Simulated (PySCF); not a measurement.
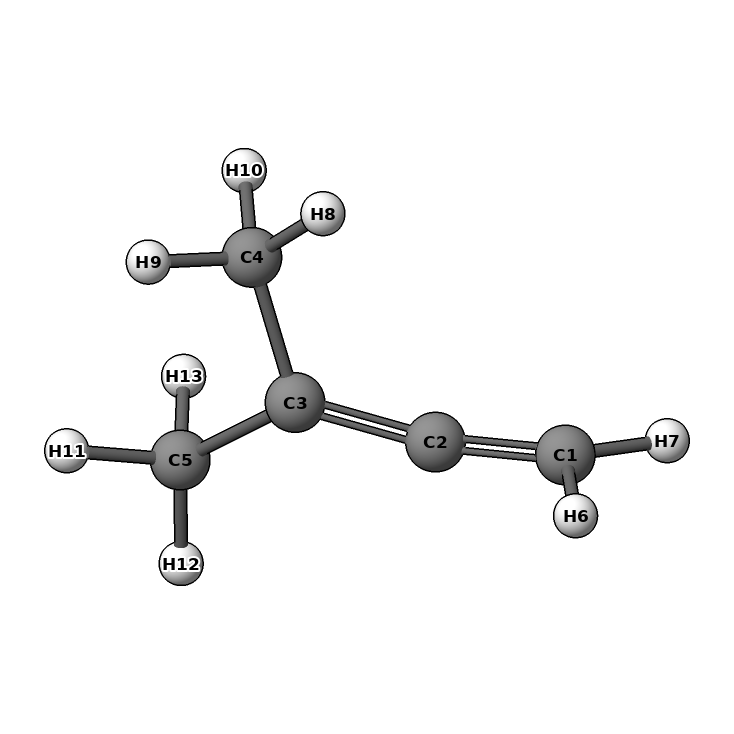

The questions are on isotropic NMR shieldings of the C atoms. Geometry: a frame of a GFN2-xTB molecular-dynamics simulation, not a minimum. Level of theory: GIAO PBE0/pcSseg-1 NMR shielding, non-relativistic, gas phase (PySCF 2.14.0).

### Which C atom is the most shielded (lowest chemical shift)?

C4 (164.3 ppm).

### Which C atom is the least shielded (highest chemical shift)?

C2 (−38.6 ppm).

### How wide is the range of C shifts?

202.9 ppm.

Give the isotropic NMR shieldings of the C atoms atom by atom.

| atom | σ (ppm) |
| --- | --- |
| C1 | 110.3 |
| C2 | −38.6 |
| C3 | 86.7 |
| C4 | 164.3 |
| C5 | 156.8 |

The PBE0/pcSseg-1 NMR shielding run behind this (13 atoms in its input) took 22 s of wall time on one thread (processor not recorded).
